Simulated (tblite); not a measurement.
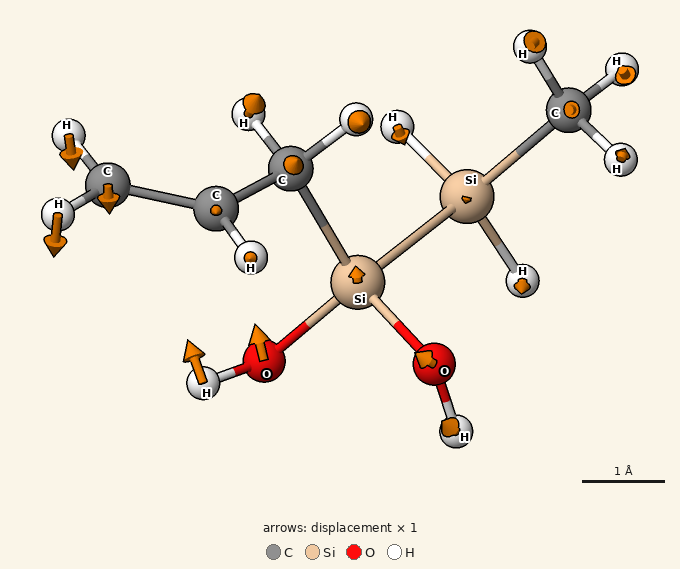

A relaxation of C4H12O2Si2. The starting structure is drawn; orange arrows show the displacements, at their true length. The two geometries are superimposed by the best rigid fit.

A ball-and-stick model, seen at a tilt.

The calculation used tblite 0.8.0, GFN2-xTB geometry optimisation, gas phase. 

Question: What did the optimiser do to the structure, and how much energy did it gain?

Answer: Over 113 geometry steps the energy falls by 7.17 kcal/mol. An H atom moves most after the best rigid fit: 0.63 Å. Largest moves by element: H 0.63 Å, O 0.48 Å, C 0.40 Å, Si 0.22 Å. Near-neighbour distances that change, for instance: Si–Si 2.358 → 2.297 Å, C–Si 1.848 → 1.902 Å, O–Si 1.672 → 1.636 Å, C–C 1.357 → 1.323 Å. Among the angles between lasting bonds that change: C–Si–Si 106.5° → 118.4°, C–Si–O 113.1° → 101.4°, O–Si–Si 109.8° → 102.3°. Among other motions, groups turn about C–C by about 20°. Cost: 1.8 s on 1 thread of Arm Neoverse N1, on a shared host.
